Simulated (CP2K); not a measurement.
**C3H7B (SMILES C=CBC): PBE/DZVP-MOLOPT-SR-GTH (core potential)**

What is the energy change on altering one bond length of C3H7B at PBE/DZVP-MOLOPT-SR-GTH (core potential)? 

Program for the calculation: CP2K 2026.2.

1 further run of the same task is left out (set aside as unsound or not needed).

## Step 1: The system as given

The species is C3H7B (11 atoms), meant as a singlet with charge 0. As SMILES, `C=CBC`. The coordinates come from a PBE0-D4/def2-TZVP relaxation. This is one conformer, not always the lowest.

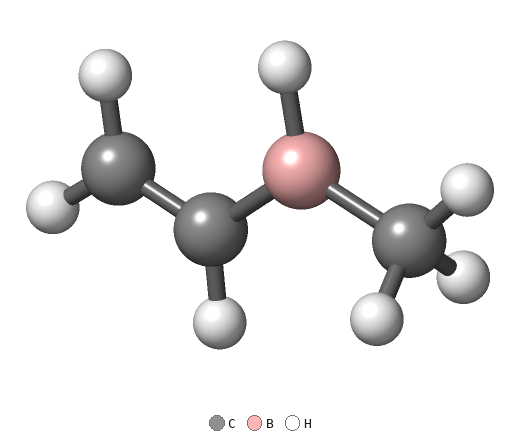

The structure, seen from a chosen angle (carbon grey, boron pink, hydrogen white).

## Step 2: A single-point energy at PBE/DZVP-MOLOPT-SR-GTH (core potential)

File molecule.inp:

```
&GLOBAL
  PROJECT molecule
  RUN_TYPE ENERGY
  PRINT_LEVEL MEDIUM
&END GLOBAL

&FORCE_EVAL
  METHOD QUICKSTEP
  &DFT
    BASIS_SET_FILE_NAME BASIS_MOLOPT
    POTENTIAL_FILE_NAME GTH_POTENTIALS
    &QS
      METHOD GPW
      EPS_DEFAULT 1.0E-10
    &END QS
    &MGRID
      CUTOFF 400
      REL_CUTOFF 50
      NGRIDS 4
    &END MGRID
    &POISSON
      PERIODIC NONE
      POISSON_SOLVER MULTIPOLE
    &END POISSON
    &SCF
      SCF_GUESS ATOMIC
      EPS_SCF 1.0E-06
      MAX_SCF 150
      ADDED_MOS 5
      &DIAGONALIZATION
        ALGORITHM STANDARD
      &END DIAGONALIZATION
      &MIXING
        METHOD PULAY_MIXING
        ALPHA 0.3
        NBUFFER 8
      &END MIXING
    &END SCF
    &XC
      &XC_FUNCTIONAL PBE
      &END XC_FUNCTIONAL
    &END XC
    &PRINT
      &MOMENTS
        PERIODIC F
        REFERENCE COM
        MAX_MOMENT 1
      &END MOMENTS
      &MO ON
        ENERGIES T
        OCCUPATION_NUMBERS T
        NDIGITS 6
        &EACH
          QS_SCF 0
        &END EACH
        ADD_LAST NUMERIC
      &END MO
      &HIRSHFELD OFF
      &END HIRSHFELD
    &END PRINT
  &END DFT
  &SUBSYS
    &CELL
      ABC 12.5 9.6 10.6
      PERIODIC NONE
    &END CELL
    &COORD
      UNIT bohr
      C     -3.4226720     0.7498433     1.8332233
      C     -1.7816338    -0.2356488     0.1844373
      B      1.0521995     0.4527784     0.2808133
      C      2.9989954    -0.6971200    -1.6119364
      H     -5.4267265     0.2993326     1.8232078
      H     -2.7888578     2.0649037     3.2773520
      H     -2.5154144    -1.5473078    -1.2254874
      H      1.6903600     1.9229853     1.8931276
      H      2.4186605    -0.2726875    -3.5581653
      H      4.9474920    -0.0769119    -1.3647602
      H      2.9511853    -2.7680708    -1.4932616
    &END COORD
    &TOPOLOGY
      &CENTER_COORDINATES
      &END CENTER_COORDINATES
    &END TOPOLOGY
    &KIND C
      BASIS_SET DZVP-MOLOPT-SR-GTH-q4
      POTENTIAL GTH-PBE-q4
    &END KIND
    &KIND B
      BASIS_SET DZVP-MOLOPT-SR-GTH-q3
      POTENTIAL GTH-PBE-q3
    &END KIND
    &KIND H
      BASIS_SET DZVP-MOLOPT-SR-GTH-q1
      POTENTIAL GTH-PBE-q1
    &END KIND
  &END SUBSYS
&END FORCE_EVAL
```

The run is started by

```console
$ OMP_NUM_THREADS=1 cp2k.psmp -i molecule.inp > molecule.out 2>&1
```

Log:

```text
CP2K| version string:                                       CP2K version 2026.2
[...]
 GLOBAL| Method name                                                        CP2K
[...]
 GLOBAL| Run type                                                         ENERGY
[...]
 DFT| Spin restricted Kohn-Sham (RKS) calculation                            RKS
 DFT| Multiplicity                                                             1
[...]
 DFT| Charge                                                                   0
[...]
 FUNCTIONAL| PBE:
 QS| Method:                                                                 GPW
[...]
 QS| Density cutoff [a.u.]:                                                200.0
[...]
 QS| Relative density cutoff [a.u.]:                                        25.0
[...]
                             - Atoms:                                         11
[...]
                             - Spherical basis functions:                     87
[...]
 Number of electrons:                                                         22
[...]
     1 NoMix/Diag. 0.30E+00    1.6     1.34357561       -22.7970472191 -2.28E+01
[...]
    18 Pulay/Diag. 0.30E+00    1.9     0.00000044       -24.0114773298  1.83E-06
  *** SCF run converged in    18 steps ***
[...]
  Overlap energy of the core charge distribution:               0.00000435069512
  Self energy of the core charge distribution:                -55.93778047607639
  Core Hamiltonian energy:                                     18.03475648478935
  Hartree energy:                                              22.66546089006788
  Exchange-correlation energy:                                 -8.77391857926051
  Total energy:                                               -24.01147732978455
[...]
                     Mulliken Population Analysis
 #  Atom  Element  Kind  Atomic population                           Net charge
       1     C        1          4.087536                             -0.087536
       2     C        1          4.082814                             -0.082814
       3     B        2          2.938651                              0.061349
       4     C        1          4.374468                             -0.374468
       5     H        3          0.938939                              0.061061
       6     H        3          0.939621                              0.060379
       7     H        3          0.936180                              0.063820
       8     H        3          0.937967                              0.062033
       9     H        3          0.919005                              0.080995
      10     H        3          0.925900                              0.074100
      11     H        3          0.918920                              0.081080
 # Total charge                             22.000000                 -0.000000
[...]
  Dipole moment [Debye]
    X= -0.6933262E+00 Y= -0.2776676E+00 Z= -0.1452227E+00  Total=      0.7608483
 ENERGY| Total FORCE_EVAL ( QS ) energy [hartree]            -24.011477329784551
[...]
```

Run time: 36 s. Hardware: 1 thread of Arm Neoverse V1, shared host; peak memory 1.7 GiB.

## Step 3: The distorted shape at the same level

File molecule.inp:

```
&FORCE_EVAL
    METHOD Quickstep
    &DFT
        BASIS_SET_FILE_NAME BASIS_MOLOPT
        POTENTIAL_FILE_NAME GTH_POTENTIALS
        &QS
            METHOD GPW
            EPS_DEFAULT 1.0E-10
        &END QS
        &MGRID
            CUTOFF 400
            REL_CUTOFF 50
            NGRIDS 4
        &END MGRID
        &POISSON
            PERIODIC NONE
            POISSON_SOLVER MULTIPOLE
        &END POISSON
        &SCF
            SCF_GUESS ATOMIC
            EPS_SCF 1.0E-06
            MAX_SCF 40
            &OT
                MINIMIZER DIIS
                PRECONDITIONER FULL_ALL
            &END OT
            &OUTER_SCF
                EPS_SCF 1.0E-06
                MAX_SCF 5
            &END OUTER_SCF
        &END SCF
        &XC
            &XC_FUNCTIONAL PBE
            &END XC_FUNCTIONAL
        &END XC
        &PRINT
            &MOMENTS
                PERIODIC F
                REFERENCE COM
                MAX_MOMENT 1
            &END MOMENTS
            &MO_CUBES
                NLUMO 1
                NHOMO -1
                WRITE_CUBE F
            &END MO_CUBES
            &HIRSHFELD OFF
            &END HIRSHFELD
        &END PRINT
    &END DFT
    # structure
    &SUBSYS
        &CELL
            ABC 12.5 9.6 10.8
            PERIODIC NONE
        &END CELL
        &COORD
            C     -1.765140     0.363114     1.124567
            C     -0.896740    -0.158386     0.252067
            B      0.602860     0.205914     0.303067
            C      1.633060    -0.402586    -0.698533
            H     -2.825640     0.124714     1.119267
            H     -1.429740     1.059014     1.888767
            H     -1.285040    -0.852486    -0.494033
            H      0.940560     0.983914     1.156267
            H      1.279900    -0.144300    -1.882900
            H      2.664160    -0.074386    -0.567733
            H      1.607760    -1.498486    -0.635733
        &END COORD
        &TOPOLOGY
            &CENTER_COORDINATES
            &END CENTER_COORDINATES
        &END TOPOLOGY
        &KIND C
            BASIS_SET DZVP-MOLOPT-SR-GTH-q4
            POTENTIAL GTH-PBE-q4
        &END KIND
        &KIND B
            BASIS_SET DZVP-MOLOPT-SR-GTH-q3
            POTENTIAL GTH-PBE-q3
        &END KIND
        &KIND H
            BASIS_SET DZVP-MOLOPT-SR-GTH-q1
            POTENTIAL GTH-PBE-q1
        &END KIND
    &END SUBSYS
&END FORCE_EVAL

&GLOBAL
    PROJECT_NAME molecule
    RUN_TYPE ENERGY
    PRINT_LEVEL MEDIUM
&END GLOBAL
```

The run is started by

```console
$ OMP_NUM_THREADS=1 cp2k.psmp -i molecule.inp > molecule.out 2>&1
```

Log (excerpt; [...] marks lines left out):

```text
CP2K| version string:                                       CP2K version 2026.2
[...]
 GLOBAL| Method name                                                        CP2K
[...]
 GLOBAL| Run type                                                         ENERGY
[...]
 DFT| Spin restricted Kohn-Sham (RKS) calculation                            RKS
 DFT| Multiplicity                                                             1
[...]
 DFT| Charge                                                                   0
[...]
 FUNCTIONAL| PBE:
 QS| Method:                                                                 GPW
[...]
 QS| Density cutoff [a.u.]:                                                200.0
[...]
 QS| Relative density cutoff [a.u.]:                                        25.0
[...]
                             - Atoms:                                         11
[...]
                             - Spherical basis functions:                     87
[...]
 Number of electrons:                                                         22
[...]
     1 OT DIIS     0.15E+00    1.8     0.22535656       -21.6446652512 -2.16E+01
[...]
    25 OT DIIS     0.15E+00    1.9     0.00000083       -24.0002538429 -3.72E-11
  *** SCF run converged in    25 steps ***
[...]
  Overlap energy of the core charge distribution:               0.00000410025426
  Self energy of the core charge distribution:                -55.93778047607639
  Core Hamiltonian energy:                                     17.90409049125823
  Hartree energy:                                              22.76194075283757
  Exchange-correlation energy:                                 -8.72850871116758
  Total energy:                                               -24.00025384289391
[...]
                     Mulliken Population Analysis
 #  Atom  Element  Kind  Atomic population                           Net charge
       1     C        1          4.088556                             -0.088556
       2     C        1          4.082106                             -0.082106
       3     B        2          2.963325                              0.036675
       4     C        1          4.396714                             -0.396714
[...]
  Dipole moment [Debye]
    X= -0.6538418E+00 Y= -0.2869920E+00 Z= -0.1766952E+00  Total=      0.7355914
[...]
 HOMO - LUMO gap [eV] :    4.587077
 ENERGY| Total FORCE_EVAL ( QS ) energy [hartree]            -24.000253842893912
[...]
```

Run time: 51 s. Hardware: 1 thread of Arm Neoverse V1, shared host; peak memory 1 GiB.

## Step 4: Summary of results

Level: PBE/DZVP-MOLOPT-SR-GTH (core potential).

```
                                                         quantity         value
                                        first shape: total energy  -24.01148 Eh
                                       first shape: dipole moment        0.76 D
                                         first shape: HOMO energy      -7.03 eV
                                         first shape: LUMO energy      -2.42 eV
                                       first shape: HOMO–LUMO gap       4.61 eV
                                    distorted shape: total energy  -24.00025 Eh
                                   distorted shape: dipole moment        0.74 D
                                     distorted shape: HOMO energy      -7.00 eV
                                     distorted shape: LUMO energy      -2.41 eV
                                   distorted shape: HOMO–LUMO gap       4.59 eV
energy change with the C4–H9 bond stretched from 1.098 to 1.263 Å      0.305 eV
```

In words: With the C4–H9 bond stretched from 1.098 to 1.263 Å the energy rises by 0.31 eV (29.5 kJ/mol). The first shape isn't relaxed at this level, so the change isn't measured from a minimum.
